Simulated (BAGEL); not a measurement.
**UHF/6-31G(d) (density fitting with qzvpp-jkfit, spherical functions) run of C3H4F (SMILES C=[C]CF)**

What is the vertical doublet–quartet gap of C3H4F at UHF/6-31G* (density fitting with qzvpp-jkfit, spherical functions)? 

Program for the calculation: BAGEL 1.2.2.

16 further runs of the same task are left out: 16 set aside as unsound or not needed.

### 1 The molecule

The species is C3H4F (8 atoms), meant as a doublet with charge 0. SMILES: `C=[C]CF`. Geometry: relaxed at GFN2-xTB.

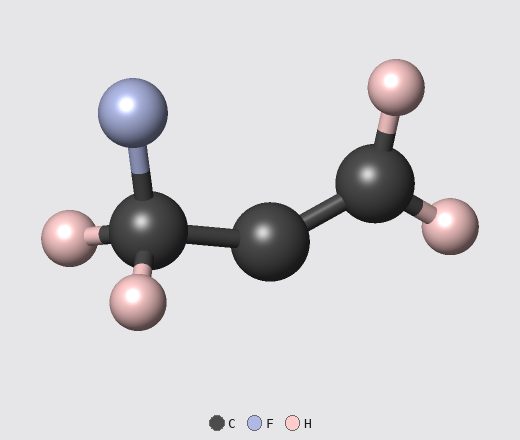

Viewed from a chosen angle; carbon dark grey, fluorine light blue, hydrogen pink.

### 2 A single-point energy at UHF/6-31G(d) (density fitting with qzvpp-jkfit, spherical functions)

File input.json:

```json
{ "bagel" : [

{
  "title" : "molecule",
  "basis" : "6-31gs.json",
  "df_basis" : "qzvpp-jkfit",
  "angstrom" : "true",
  "geometry" : [
    { "atom" : "C", "xyz" : [      -0.866440,       1.161390,       0.224150 ] },
    { "atom" : "C", "xyz" : [      -0.027620,       0.398090,      -0.390100 ] },
    { "atom" : "C", "xyz" : [       0.709960,      -0.845950,      -0.302770 ] },
    { "atom" : "F", "xyz" : [       0.461970,      -1.535070,       0.892340 ] },
    { "atom" : "H", "xyz" : [      -1.212620,       2.094330,      -0.195830 ] },
    { "atom" : "H", "xyz" : [      -1.283190,       0.930600,       1.206420 ] },
    { "atom" : "H", "xyz" : [       1.791830,      -0.669550,      -0.325990 ] },
    { "atom" : "H", "xyz" : [       0.426100,      -1.533830,      -1.108210 ] }
  ]
},

{ "title" : "uhf", "nopen" : 1 },

{ "title" : "print", "file" : "orbitals.molden", "orbitals" : "true" }

]}
```

The basis set 6-31G* is read from a file made from the Basis Set Exchange's data (not shown).

The run is started by

```console
$ BAGEL_NUM_THREADS=1 BAGEL input.json > input.out
```

What it wrote:

```text
* using 1 threads per process

  ===============================================================
  ===============================================================

  *** Geometry ***

  { "atom" : "C", "xyz" : [     -1.637334,      2.194709,      0.423582 ] },
  { "atom" : "C", "xyz" : [     -0.052194,      0.752281,     -0.737182 ] },
  { "atom" : "C", "xyz" : [      1.341630,     -1.598614,     -0.572152 ] },
  { "atom" : "F", "xyz" : [      0.872997,     -2.900862,      1.686278 ] },
  { "atom" : "H", "xyz" : [     -2.291520,      3.957710,     -0.370065 ] },
  { "atom" : "H", "xyz" : [     -2.424878,      1.758579,      2.279803 ] },
  { "atom" : "H", "xyz" : [      3.386068,     -1.265266,     -0.616032 ] },
  { "atom" : "H", "xyz" : [      0.805212,     -2.898519,     -2.094213 ] },

  Number of auxiliary basis functions:      374

  Since a DF basis is specified, we compute 2- and 3-index integrals:
    o Being stored without compression. Storage requirement is 0.012 GB

  Number of basis functions:       64
  Number of electrons      :       31

    * METHOD: MOLECULE                             0.12

  *** Open-shell HF ***

  === Nuclear Repulsion ===
   107.1158496830

      * DIIS with orbital gradients will be used.

  === UHF iteration (6-31gs.json) ===
      0       -215.10433389          0.03999422           0.06
      1       -215.22360444          0.02258729           0.07
      2       -215.25209500          0.01365694           0.07
      3       -215.26676887          0.00206896           0.05
      4       -215.26842010          0.00070149           0.05
      5       -215.26901135          0.00033555           0.06
      6       -215.26963902          0.00011850           0.06
      7       -215.27000861          0.00008840           0.05
      8       -215.27034286          0.00007020           0.05
      9       -215.27094398          0.00006683           0.06
     10       -215.27105377          0.00006299           0.05
     11       -215.27155043          0.00005655           0.05
     12       -215.27168600          0.00001812           0.05
     13       -215.27168693          0.00000812           0.05
     14       -215.27168734          0.00001053           0.05
     15       -215.27168819          0.00000253           0.05
     16       -215.27168820          0.00000049           0.05
     17       -215.27168820          0.00000026           0.05
     18       -215.27168820          0.00000012           0.05
     19       -215.27168820          0.00000005           0.07
     20       -215.27168820          0.00000003           0.07
     21       -215.27168820          0.00000003           0.06
     22       -215.27168820          0.00000002           0.06
     23       -215.27168820          0.00000001           0.06
    * SCF iteration converged.

    * S^2 (UHF) is 0.9191

    * Permanent dipole moment:
           (   -0.095193,    -0.315615,     0.513496) a.u.

    * METHOD: UHF                                  1.46

    * METHOD: PRINT                                0.01

  ===============================================================
```

Run time: 2 s. Hardware: 1 thread of Intel Xeon Platinum 8488C (Sapphire Rapids), shared host; peak memory 0.078 GiB.

### 3 The quartet

File input.json:

```json
{ "bagel" : [

{
  "title" : "molecule",
  "basis" : "6-31gs.json",
  "df_basis" : "qzvpp-jkfit",
  "angstrom" : true,
  "geometry" : [
    { "atom" : "C", "xyz" : [   -0.866440,    1.161390,    0.224150 ] },
    { "atom" : "C", "xyz" : [   -0.027620,    0.398090,   -0.390100 ] },
    { "atom" : "C", "xyz" : [    0.709960,   -0.845950,   -0.302770 ] },
    { "atom" : "F", "xyz" : [    0.461970,   -1.535070,    0.892340 ] },
    { "atom" : "H", "xyz" : [   -1.212620,    2.094330,   -0.195830 ] },
    { "atom" : "H", "xyz" : [   -1.283190,    0.930600,    1.206420 ] },
    { "atom" : "H", "xyz" : [    1.791830,   -0.669550,   -0.325990 ] },
    { "atom" : "H", "xyz" : [    0.426100,   -1.533830,   -1.108210 ] }
  ]
},
{
  "title" : "uhf",
  "nopen" : 3
},
{
  "title" : "print",
  "file" : "orbitals.molden",
  "orbitals" : true
}

]}
```

The basis set 6-31G* is read from a file made from the Basis Set Exchange's data (not shown).

The run is started by

```console
$ BAGEL_NUM_THREADS=1 BAGEL input.json > input.out
```

What it wrote:

```text
* using 1 threads per process

  ===============================================================
  ===============================================================

  *** Geometry ***

  { "atom" : "C", "xyz" : [     -1.637334,      2.194709,      0.423582 ] },
  { "atom" : "C", "xyz" : [     -0.052194,      0.752281,     -0.737182 ] },
  { "atom" : "C", "xyz" : [      1.341630,     -1.598614,     -0.572152 ] },
  { "atom" : "F", "xyz" : [      0.872997,     -2.900862,      1.686278 ] },
  { "atom" : "H", "xyz" : [     -2.291520,      3.957710,     -0.370065 ] },
  { "atom" : "H", "xyz" : [     -2.424878,      1.758579,      2.279803 ] },
  { "atom" : "H", "xyz" : [      3.386068,     -1.265266,     -0.616032 ] },
  { "atom" : "H", "xyz" : [      0.805212,     -2.898519,     -2.094213 ] },

  Number of auxiliary basis functions:      374

  Since a DF basis is specified, we compute 2- and 3-index integrals:
    o Being stored without compression. Storage requirement is 0.012 GB

  Number of basis functions:       64
  Number of electrons      :       31

    * METHOD: MOLECULE                             0.13

  *** Open-shell HF ***

  === Nuclear Repulsion ===
   107.1158496830

      * DIIS with orbital gradients will be used.

  === UHF iteration (6-31gs.json) ===
      0       -214.94100445          0.03926192           0.06
      1       -215.08429459          0.02156176           0.06
      2       -215.11969359          0.01266137           0.06
      3       -215.13323197          0.00256096           0.06
      4       -215.13558510          0.00061868           0.06
      5       -215.13577074          0.00023151           0.06
      6       -215.13580953          0.00005909           0.06
      7       -215.13581485          0.00002696           0.06
      8       -215.13581648          0.00000988           0.06
      9       -215.13581667          0.00000362           0.06
     10       -215.13581670          0.00000171           0.06
     11       -215.13581671          0.00000060           0.05
     12       -215.13581671          0.00000031           0.05
     13       -215.13581671          0.00000014           0.05
     14       -215.13581671          0.00000007           0.05
     15       -215.13581671          0.00000003           0.05
     16       -215.13581671          0.00000001           0.06
     17       -215.13581671          0.00000001           0.06
    * SCF iteration converged.

    * S^2 (UHF) is 3.7742

    * Permanent dipole moment:
           (   -0.028232,    -0.408182,     0.498357) a.u.

    * METHOD: UHF                                  1.13

    * METHOD: PRINT                                0.01

  ===============================================================
```

Run time: 1.7 s. Hardware: 1 thread of Intel Xeon Platinum 8488C (Sapphire Rapids), shared host; peak memory 0.078 GiB.

### 4 What came out

At UHF/6-31G* (density fitting with qzvpp-jkfit, spherical functions):

| quantity | value |
| --- | --- |
| doublet: total energy | -215.27169 Eh |
| doublet: dipole moment | 1.55 D |
| doublet: ⟨S²⟩ | 0.919 |
| quartet: total energy | -215.13582 Eh |
| quartet: dipole moment | 1.64 D |
| quartet: ⟨S²⟩ | 3.774 |
| vertical energy of the quartet above the doublet | 3.697 eV |

In words: At this shape the quartet lies 3.70 eV (357 kJ/mol) above the doublet. ⟨S²⟩ (doublet) is 0.92 where a pure doublet has 0.75: the reference is spin-contaminated.
